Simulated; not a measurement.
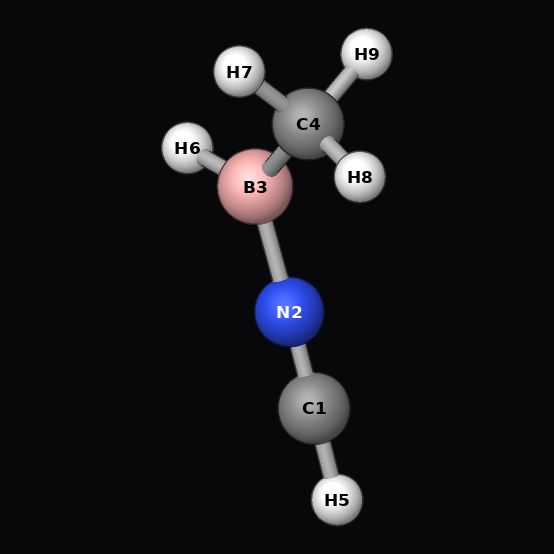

The questions are on Mulliken charges. Charge +1, singlet. The geometry was computed by an optimisation with PBE-D4/def2-SVP. No frequency run is at hand to confirm it as a minimum. Properties computed with RKS PBE-D4/def2-SVP.

Give the Mulliken charges atom by atom.

```
atom  value (e)
  C1       0.15
  N2       0.24
  B3       0.04
  C4      −0.13
  H5       0.21
  H6       0.10
  H7       0.14
  H8       0.10
  H9       0.14
```

Mulliken values depend strongly on the basis set and can even reverse the polarity of a bond.

Cost: a run of the calculation behind this (9 atoms in its input) took 48 s of wall time on 2 threads of Intel Xeon Platinum 8175M. The host was shared with other jobs. The program was a development build.
